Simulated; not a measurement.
## LiBe6Si (built on the sites of a database entry of LiCa6Ge): converging a phonon calculation

Wanted: convergence of the phonons of LiBe6Si (built on the sites of a database entry of LiCa6Ge) against cost.

Calculated with an electronic-structure code; DFT LDA, scalar-relativistic, plane waves, PAW.

The structure was built from a prototype and need not be the compound's stable phase.

**1. The starting structure**

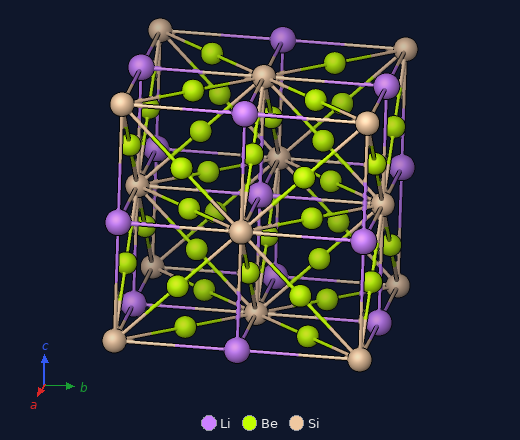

Start, viewed slightly off an axis; lithium purple, beryllium green, silicon light orange. This picture shows the conventional cell, with its axes. Some periodic images of atoms are drawn too.

**2. Relaxing to small forces for the phonons**

Phonons need a cell at rest on their own settings, so the relaxation is repeated with tight tolerances on forces and stress on the k mesh and occupations of the first response run.

input.yaml

```yaml
crystal:
  lattice:
    - [0.0, 3.2992902773, 3.2992902773]
    - [3.2992902773, 0.0, 3.2992902773]
    - [3.2992902773, 3.2992902773, 0.0]
  atoms:
    - { symbol: Li, position: [0.5, 0.5, 0.5] }
    - { symbol: Be, position: [0.5, 0.0, 0.0] }
    - { symbol: Be, position: [0.5, 0.5, 0.0] }
    - { symbol: Be, position: [0.0, 0.5, 0.5] }
    - { symbol: Be, position: [0.0, 0.0, 0.5] }
    - { symbol: Be, position: [0.0, 0.5, 0.0] }
    - { symbol: Be, position: [0.5, 0.0, 0.5] }
    - { symbol: Si, position: [0.0, 0.0, 0.0] }
kpoints:
  mp_grid: { grid: [12, 12, 12] }
hamiltonian:
  xc: lda
scf:
  occupations: { method: methfessel_paxton, width: 0.2 }
output:
  forces: true
  stress: true
  eigenvalues: true
  write_density: true
  write_potential: true
  elf: true
  volumetric_format: npy
relax:
  adjacent_minimum: "off"
  f_tol: 0.001
  max_steps: 60
  cell: { stress_tol: 0.01 }
```

Started as:

```sh
> dft run input.yaml --threads 4 --pin off --max-ram 14336MiB --backend cpu --events-out ev --progress --plain --runs-dir out
```

Numbers of over 12 decimals in the logs are rounded to 6 here.

What it wrote:

```text
Engine: dft, aarch64-unknown-linux-gnu
Pseudopotentials: kind: paw
Pseudopotential: Li, paw, valence charge 3, recommended cutoff 420 eV (normal), Li.paw
Pseudopotential: Be, paw, valence charge 2, recommended cutoff 420 eV (normal), Be.paw
Pseudopotential: Si, paw, valence charge 4, recommended cutoff 420 eV (normal), Si.paw
Functional definition: SPW92
  exchange = slater_x
[...]
cell:  # Å, volume = 71.9495 Å³
    - [0, 3.301155, 3.301155]
    - [3.301155, 0, 3.301155]
    - [3.301155, 3.301155, 0]
  atoms:
    - { symbol: Li, position: [0.5, 0.5, 0.5] }
    - { symbol: Be, position: [0.5, 0.0, 0.0] }
    - { symbol: Be, position: [0.5, 0.5, 0.0] }
    - { symbol: Be, position: [0.0, 0.5, 0.5] }
    - { symbol: Be, position: [0, 0, 0.5] }
    - { symbol: Be, position: [0.0, 0.5, 0.0] }
    - { symbol: Be, position: [0.5, 0.0, 0.5] }
    - { symbol: Si, position: [0, 0, 0] }
[key lines of the parts left out:]
SCF converged after 5 iterations
Free energy (F): -1337.504168 eV
Fermi energy:    8.111435 eV
P = ⅓ Tr σ = 0.0002 GPa (0.002 kbar)
```

Elapsed: 6.9 s, on 4 threads of Arm Neoverse V1, shared host; peak memory 0.42 GiB.

Little changed from the start: no atom moved by 0.005 Å and no cell edge by 0.1 %.

This step gave:

* pressure: 1.51e-4 GPa
* volume per atom: 8.994 Å³
* gap on the k-mesh: 0 eV

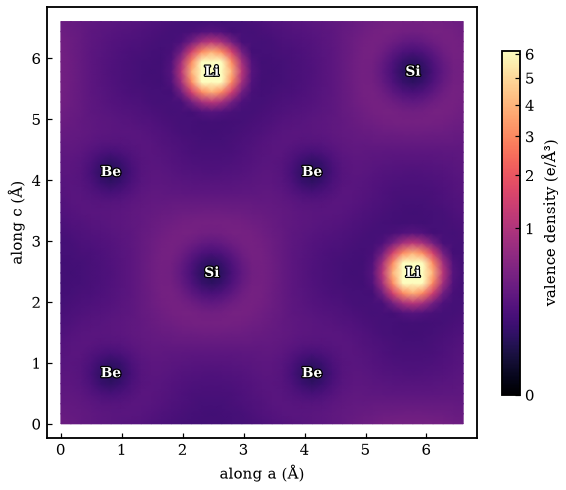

Valence density in the ac plane of the conventional cell at fractional y = 0.000, with atoms of Li and Be and Si within 0.2 Å of it. It is the smooth field of the valence electrons, not physical close to the nuclei. The map starts off the cell's origin, so that atoms lie inside it. The colour scale is stretched toward low values.

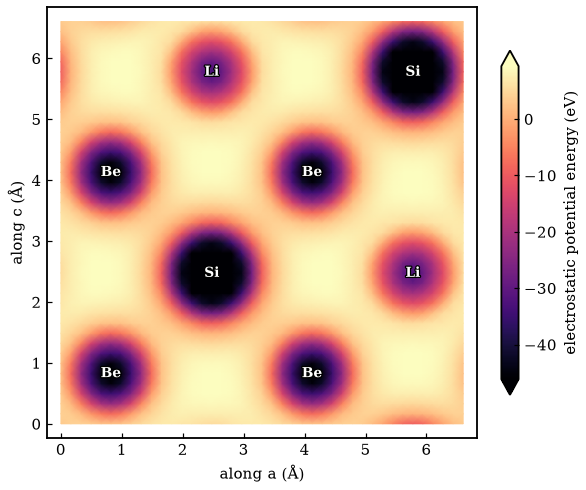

Electrostatic potential energy in the ac plane of the conventional cell at fractional y = 0.000, with atoms of Li and Be and Si within 0.2 Å of it. With pseudopotentials it is smooth inside the atoms' cores, unlike the true potential. The map starts off the cell's origin, so that atoms lie inside it.

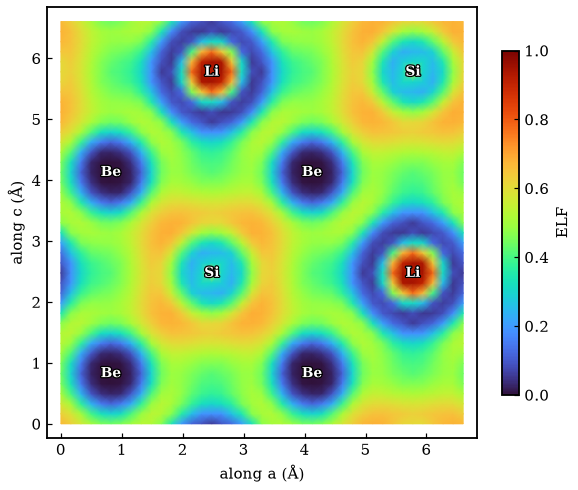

ELF in the ac plane of the conventional cell at fractional y = 0.000, with atoms of Li and Be and Si within 0.2 Å of it. It is the smooth field of the valence electrons, not physical close to the nuclei. The map starts off the cell's origin, so that atoms lie inside it.

The forces vanish by symmetry and the pressure is 0.000 GPa, within the tolerances set. The cell now holds 8.99 Å³/atom.

**3. Response at finite wavevector**

Stability and thermal properties need the whole zone. Linear response on a 4×4×4 q mesh gives force constants as far as a supercell of that size would.

input.yaml

```yaml
crystal:
  lattice:
    - [0.0, 3.3011547307, 3.3011547307]
    - [3.3011547307, 0.0, 3.3011547307]
    - [3.3011547307, 3.3011547307, 0.0]
  atoms:
    - { symbol: Li, position: [0.5, 0.5, 0.5] }
    - { symbol: Be, position: [0.5, 0.0, 0.0] }
    - { symbol: Be, position: [0.5, 0.5, 0.0] }
    - { symbol: Be, position: [0.0, 0.5, 0.5] }
    - { symbol: Be, position: [0.0, 0.0, 0.5] }
    - { symbol: Be, position: [0.0, 0.5, 0.0] }
    - { symbol: Be, position: [0.5, 0.0, 0.5] }
    - { symbol: Si, position: [0.0, 0.0, 0.0] }
kpoints:
  mp_grid: { grid: [12, 12, 12] }
hamiltonian:
  xc: lda
scf:
  occupations: { method: methfessel_paxton, width: 0.2 }
output:
  eigenvalues: true
phonons:
  method: dfpt
  qmesh: [4, 4, 4]
  temperatures: { t_max: 1000, t_step: 50 }
  qpath:
    path:
      - [[0.0, 0.0, 0.0], [0.5, 0.0, 0.5], [0.625, 0.25, 0.625]]
      - [[0.375, 0.375, 0.75], [0.0, 0.0, 0.0], [0.5, 0.5, 0.5], [0.5, 0.25, 0.75], [0.5, 0.0, 0.5]]
    npoints: 10
```

What it wrote:

```text
[...]
Crystal: 8 atoms, lattice volume = 71.949 Å³
Basis set: ecut = 420 eV, 1411 PW (Γ), exchange–correlation on 64×64×64 points (8 copies of the dense FFT grid, shifted against one another)
Bands: 18, of which v1, the nominal top of the filled ones, is band 10 counted from 1 (9 counted from 0)
Symmetry: 48 space group operations
k-points: 72 of 1728
[...]
SCF iter   1: F=—  HF=-1337.517707 eV  |F-HF|=—  |Δ(HF+E_count)|=         —  Δρ=5.10e-3  dr2=2.38e-2  ethr=1.77e-3  ⟨swp⟩=5.6  Hψ=7351  notcnv=0
[...]
SCF iter   8: F=-1337.504176 eV  HF=-1337.504176 eV  |F-HF|=0.00e0  |Δ(HF+E_count)|=  1.91e-11  S|Δr|=    0.00e0  Δρ=1.91e-8  dr2=3.93e-13  ethr=1.00e-12  ⟨swp⟩=9.1  Hψ=6442  notcnv=0
SCF 1 converged in 8 iterations: F = -1337.504176 eV  dr2 = 3.93e-13
[...]
phonons: the bands overlap, so this run is a metal and interpolates without the dipole-dipole term. If the crystal is really an insulator or semiconductor, its LO-TO splitting is missing
NSCF: frozen V_eff on 72 k-points
[...]
DFPT response loops at q = (0, 0, 0) (fractional): preconditioner auto → Kerker (q_TF=auto, 2.185 Å⁻¹) (partly filled bands, converged f_vac=0.000); β = 1.00, the filter's whole step (`scf.mixing.beta` (0.50) is not read by the response loops under this deck's `scf.mixing.preconditioner`; to damp them name `kerker` or `kerker_dos`, under which they read `scf.mixing.beta`, and type it under 1.00, their step now; both keys bind the ground state too); Broyden in place of MSR1
[...]
SCF converged after 8 iterations
[...]
Free energy (F): -1337.504176 eV
[...]
Internal energy: -1337.502343 eV  (E = F + TS)
E sigma→0 (E₀):  -1337.503718 eV
Entropy (-TS):   -0.001832 eV (-0.229 meV/atom)
Fermi energy:    8.111435 eV
[...]
--- Band table (eV; the first three rows and the last of 72) ---
  k-point 0: bands = [... 6 lower, 5.8383, 6.1301, 6.1301, 6.1301, 7.4369, 7.4369, 7.4369, 10.6415, ... 4 higher]
  k-point 1: bands = [... 6 lower, 5.7586, 6.0149, 6.0149, 6.3656, 7.5206, 7.5206, 7.8512, 10.8235, ... 4 higher]
  k-point 2: bands = [... 6 lower, 5.5308, 5.7382, 5.7382, 7.0094, 7.7533, 7.7533, 8.8478, 11.2813, ... 4 higher]
  k-point 71: bands = [... 6 lower, 5.1935, 5.1935, 5.8273, 8.8843, 10.0535, 10.0535, 10.1281, 12.5865, ... 4 higher]
--- Phonons (Γ-DFPT): 4 representative perturbations + reference (Σ response iterations 12) ---
  ASR residual: 7.368e-6 → 0.000e0 eV/Å²; symmetrization residual: 2.840e-7 eV/Å²
  ASR residual per site (eV/Å²): 7.37e-6 2.83e-6 2.83e-6 2.83e-6 2.83e-6 2.83e-6 2.83e-6 4.74e-6
  Γ frequencies (cm⁻¹): 0.00 0.00 0.00 242.11 242.11 242.11 331.36 331.36 390.11 390.11 390.11 404.60 404.60 404.60 454.71 475.08 475.08 475.08 510.48 510.48 510.48 632.07 632.07 632.07
--- Phonons (arbitrary-q DFPT): 8 irreducible q on the 4×4×4 mesh ---
  q = [0.0000, 0.0000, 0.0000] (star 1, of the zone-centre solve; hermiticity 6.65e-8, symmetrization 3.70e-14): -0.00 0.00 0.00 242.11 242.11 242.11 331.36 331.36 390.11 390.11 390.11 404.60 404.60 404.60 454.71 475.08 475.08 475.08 510.48 510.48 510.48 632.07 632.07 632.07
  q = [0.0000, 0.0000, 0.2500] (star 8, 6 solved perturbations in 7200 linear systems a pass and spin channel, the states on 1728 of 1728 k-point pairs; hermiticity 3.06e-8, symmetrization 2.72e-9): 90.88 90.88 191.68 238.95 238.95 260.54 303.31 303.31 363.74 363.74 378.92 378.92 393.05 406.07 418.76 458.70 459.46 459.46 490.60 496.68 496.68 593.82 623.41 623.41
[...]
sum rule: each row above includes the acoustic sum rule's correction from the zone centre's row sums; it moved no ω² by more than (0.54 cm⁻¹)²
  mesh force constants: q→R imaginary residual 1.15e-18; ASR residual 7.368e-6 → 0.000e0 eV/Å²; symmetrization residual 6.217e-15 eV/Å²
  interpolated dispersion: 62 rows × 24 modes
  density of states and harmonic sums: on the 16×16×16 q-mesh, interpolated from the force constants of a 4×4×4 supercell (no non-analytic term)
  largest difference from the sums on the solved wave vectors: F 1.15e-2 eV, S 1.55e-5 and C_V 3.98e-6 eV/K
  zero-point energy: 0.554402 eV/cell   skipped modes (ω ≤ 0): 3   left out of the sums: 3.05e-5 of the cell's modes: C_V's classical limit lies that fraction below 3 k_B per atom; for a crystal, a wire or a layer, F and S can be off by more, and a phonons.interpolated_qmesh denser along its periods is the remedy for the sampling
```

Elapsed: 26 min, on 4 threads; peak memory 4.7 GiB.

Numbers from this step:

| Quantity | Value |
| --- | --- |
| sum-rule residual before enforcement | 7.37e-6 eV/Å² |
| lowest frequency on the path | 0 cm⁻¹ |
| point group | m-3m |
| highest frequency on the path or at a solved wavevector | 632.1 cm⁻¹ |
| mean frequency | 372.6 cm⁻¹ |
| Debye temperature (second moment) | 733 K |
| logarithmic mean frequency | 345.9 cm⁻¹ |
| highest optical mode at the zone centre (no LO-TO term) | 632.1 cm⁻¹ |
| lowest optical zone-centre mode | 242.1 cm⁻¹ |
| lowest mode on the q mesh (acoustic modes at Γ apart) | 90.88 cm⁻¹ |
| zero-point energy per atom | 69.3 meV |
| heat capacity at 300 K | 19.00 J/(mol atoms K) |
| vibrational entropy at 300 K | 15.64 J/(mol atoms K) |

Frequencies (cm⁻¹) solved at each irreducible wavevector; negative means imaginary. Frequencies by wavevector, by row:

```tsv
q in reciprocal lattice units	star	mode 1	mode 2	mode 3	mode 4	mode 22	mode 23	mode 24
0 0 0	1	0	0	0	242.1	632.1	632.1	632.1
0 0 0.25	8	90.9	90.9	191.7	238.9	593.8	623.4	623.4
0 0 -0.5	4	158.3	158.3	161.9	161.9	525.7	617.9	617.9
0 0.25 0.25	6	114.1	114.1	201.4	223.2	592.9	614.9	614.9
0 0.25 -0.5	24	143.1	161.2	210.5	234.7	552	594	607.9
0 0.25 -0.25	12	120.2	163.3	224.2	236	568.8	595	613.6
0 -0.5 -0.5	3	167	179	179	250.6	524.1	598.4	598.4
0.25 -0.5 -0.25	6	162.7	162.7	180.6	187.8	571.7	571.7	595.8
```

Interpolated from a 4×4×4 q mesh. The phonon branches at the labelled points (cm⁻¹):

```tsv
point	branch 1	branch 2	branch 3	branch 4	branch 21	branch 22	branch 23	branch 24
Γ	0	0	0	242	510	632	632	632
X	167	179	179	251	477	524	598	598
U	122	188	215	221	486	555	578	604
jump to K	122	188	215	221	486	555	578	604
Γ	0	0	0	242	510	632	632	632
L	158	158	162	162	497	526	618	618
W	163	163	181	188	493	572	572	596
X	167	179	179	251	477	524	598	598
```

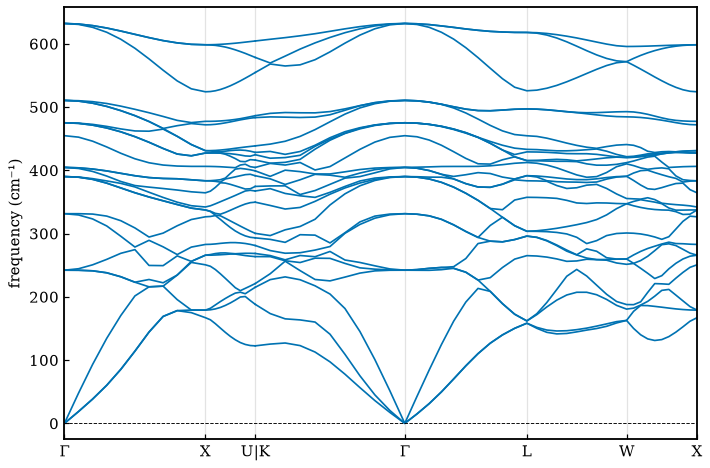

Phonon branches along the path.

Symmetry leaves 8 wavevectors to solve. The lowest mode among them, the acoustic zeros apart, lies at q = (0, 0, 0.25) and is real, 90.9 cm⁻¹.

**4. Another q mesh, q mesh 2×2×2**

The q mesh is changed to 2×2×2, to see how far the force constants must reach.

Edit input.yaml of step 3 so:

```diff
@@ -24,3 +24,3 @@
   method: dfpt
-  qmesh: [4, 4, 4]
+  qmesh: [2, 2, 2]
   temperatures: { t_max: 1000, t_step: 50 }
```

What it wrote:

```text
[...]
Crystal: 8 atoms, lattice volume = 71.949 Å³
Basis set: ecut = 420 eV, 1411 PW (Γ), exchange–correlation on 64×64×64 points (8 copies of the dense FFT grid, shifted against one another)
Bands: 18, of which v1, the nominal top of the filled ones, is band 10 counted from 1 (9 counted from 0)
Symmetry: 48 space group operations
k-points: 72 of 1728
[...]
k-point 2: bands = [... 6 lower, 5.5308, 5.7382, 5.7382, 7.0094, 7.7533, 7.7533, 8.8478, 11.2813, ... 4 higher]
  k-point 71: bands = [... 6 lower, 5.1935, 5.1935, 5.8273, 8.8843, 10.0535, 10.0535, 10.1281, 12.5865, ... 4 higher]
[...]
ASR residual: 7.368e-6 → 0.000e0 eV/Å²; symmetrization residual: 2.840e-7 eV/Å²
[...]
--- Phonons (arbitrary-q DFPT): 3 irreducible q on the 2×2×2 mesh ---
[...]
interpolated dispersion: 62 rows × 24 modes
[...]
[key lines of the parts left out:]
SCF converged after 8 iterations
Free energy (F): -1337.504176 eV
Fermi energy:    8.111435 eV
```

Elapsed: 3.7 min, on 4 threads; peak memory 2.5 GiB.

This step gave:

```yaml
mean_frequency: 373.3 cm⁻¹
debye_temperature_second_moment: 734 K
logarithmic_mean_frequency: 346 cm⁻¹
lowest_mode_on_the_q_mesh_acoustic_modes_at_gamma_apart: 158.3 cm⁻¹
zero_point_energy_per_atom: 69.42 meV
heat_capacity_at_300_k: 18.98 J/(mol atoms K)
```

Frequencies (cm⁻¹) solved at each irreducible wavevector; negative means imaginary. Frequencies by wavevector, by row:

```tsv
q in reciprocal lattice units	star	mode 1	mode 2	mode 3	mode 4	mode 22	mode 23	mode 24
0 0 0	1	0	0	0	242.1	632.1	632.1	632.1
0 0 -0.5	4	158.3	158.3	161.9	161.9	525.7	617.9	617.9
0 -0.5 -0.5	3	167	179	179	250.6	524.1	598.4	598.4
```

The mean frequency is 373.3 cm⁻¹, +0.7 cm⁻¹ against the base run.

**5. Another q mesh, q mesh 3×3×3**

The q mesh is changed to 3×3×3, to see how far the force constants must reach.

Edit input.yaml of step 4 so:

```diff
@@ -24,3 +24,3 @@
   method: dfpt
-  qmesh: [2, 2, 2]
+  qmesh: [3, 3, 3]
   temperatures: { t_max: 1000, t_step: 50 }
```

What it wrote:

```text
[...]
Crystal: 8 atoms, lattice volume = 71.949 Å³
Basis set: ecut = 420 eV, 1411 PW (Γ), exchange–correlation on 64×64×64 points (8 copies of the dense FFT grid, shifted against one another)
Bands: 18, of which v1, the nominal top of the filled ones, is band 10 counted from 1 (9 counted from 0)
Symmetry: 48 space group operations
k-points: 72 of 1728
[...]
k-point 2: bands = [... 6 lower, 5.5308, 5.7382, 5.7382, 7.0094, 7.7533, 7.7533, 8.8478, 11.2813, ... 4 higher]
  k-point 71: bands = [... 6 lower, 5.1935, 5.1935, 5.8273, 8.8843, 10.0535, 10.0535, 10.1281, 12.5865, ... 4 higher]
[...]
ASR residual: 7.368e-6 → 0.000e0 eV/Å²; symmetrization residual: 2.840e-7 eV/Å²
[...]
--- Phonons (arbitrary-q DFPT): 4 irreducible q on the 3×3×3 mesh ---
[...]
interpolated dispersion: 62 rows × 24 modes
[...]
[key lines of the parts left out:]
SCF converged after 8 iterations
Free energy (F): -1337.504176 eV
Fermi energy:    8.111435 eV
```

The job ended after 11 min (4 threads; peak memory 4.7 GiB; 44 min of CPU time).

Numbers from this step:

- mean frequency: 373.1 cm⁻¹
- Debye temperature (second moment): 733 K
- logarithmic mean frequency: 347.3 cm⁻¹
- lowest mode on the q mesh (acoustic modes at Γ apart): 115.8 cm⁻¹
- zero-point energy per atom: 69.39 meV
- heat capacity at 300 K: 19.00 J/(mol atoms K)
- vibrational entropy at 300 K: 15.54 J/(mol atoms K)

The mean frequency is 373.1 cm⁻¹, +0.5 cm⁻¹ against the base run.

**6. Another k mesh, k-mesh 4×4×4, q mesh 2×2×2**

The k mesh is changed to 4×4×4 on a small fixed q mesh, to find the coarsest that serves.

Edit input.yaml of step 5 so:

```diff
@@ -15,3 +15,3 @@
 kpoints:
-  mp_grid: { grid: [12, 12, 12] }
+  mp_grid: { grid: [4, 4, 4] }
 hamiltonian:
@@ -24,3 +24,3 @@
   method: dfpt
-  qmesh: [3, 3, 3]
+  qmesh: [2, 2, 2]
   temperatures: { t_max: 1000, t_step: 50 }
```

What it wrote:

```text
[...]
Crystal: 8 atoms, lattice volume = 71.949 Å³
Basis set: ecut = 420 eV, 1411 PW (Γ), exchange–correlation on 64×64×64 points (8 copies of the dense FFT grid, shifted against one another)
Bands: 18, of which v1, the nominal top of the filled ones, is band 10 counted from 1 (9 counted from 0)
Symmetry: 48 space group operations
k-points: 8 of 64
[...]
SCF iter   1: F=—  HF=-1337.630887 eV  |F-HF|=—  |Δ(HF+E_count)|=         —  Δρ=6.30e-3  dr2=4.50e-2  ethr=1.77e-3  ⟨swp⟩=5.4  Hψ=815  notcnv=0
[...]
SCF iter   8: F=-1337.611451 eV  HF=-1337.611451 eV  |F-HF|=3.87e-12  |Δ(HF+E_count)|=  1.31e-10  S|Δr|=    0.00e0  Δρ=7.52e-8  dr2=6.79e-12  ethr=1.00e-12  ⟨swp⟩=8.2  Hψ=866  notcnv=0
SCF 1 converged in 8 iterations: F = -1337.611451 eV  dr2 = 6.79e-12
[...]
SCF converged after 8 iterations
[...]
Free energy (F): -1337.611451 eV
[...]
Internal energy: -1337.601021 eV  (E = F + TS)
E sigma→0 (E₀):  -1337.608843 eV
Entropy (-TS):   -0.010429 eV (-1.304 meV/atom)
Fermi energy:    8.007805 eV
[...]
--- Band table (eV; the first three rows and the last of 8) ---
  k-point 0: bands = [... 6 lower, 5.8580, 6.1260, 6.1260, 6.1260, 7.4331, 7.4331, 7.4331, 10.6449, ... 4 higher]
  k-point 1: bands = [... 6 lower, 5.3516, 5.4115, 5.4115, 7.7813, 8.1109, 8.1109, 10.1805, 11.7263, ... 4 higher]
  k-point 2: bands = [... 6 lower, 4.8533, 4.8533, 5.1900, 9.4666, 9.4666, 10.4196, 10.4602, 10.6509, ... 4 higher]
  k-point 7: bands = [... 6 lower, 5.1916, 5.1916, 5.8278, 8.8823, 10.0578, 10.0578, 10.1186, 12.5970, ... 4 higher]
[...]
ASR residual: 1.985e-5 → 0.000e0 eV/Å²; symmetrization residual: 1.558e-7 eV/Å²
[...]
--- Phonons (arbitrary-q DFPT): 3 irreducible q on the 2×2×2 mesh ---
[...]
interpolated dispersion: 62 rows × 24 modes
[...]
zero-point energy: 0.571203 eV/cell   skipped modes (ω ≤ 0): 17, of them read as no rigid motion or as one in doubt: 14 (9.082e-2 modes/cell left out, lowest -55.88 cm⁻¹)   left out of the sums: 3.81e-3 of the cell's modes: C_V's classical limit lies that fraction below 3 k_B per atom; for a crystal, a wire or a layer, F and S can be off by more, and a phonons.interpolated_qmesh denser along its periods is the remedy for the sampling
```

Run time: 17 s. Hardware: 4 threads; peak memory 0.48 GiB; 61 s of CPU time.

The run finished; it serves as a test, and its numbers are not taken as the result.

(Continued in part 2 of 3.)

[Logs are printed without paths, hosts, clocks, repeated set-up lines and the standing remarks that a program may print on its own settings, such as how far it seeks lower states.]

[Hosts, paths, dates, database ids (printed as entryN), source tags and the programs' standing remarks are cut or masked in the printed files.]
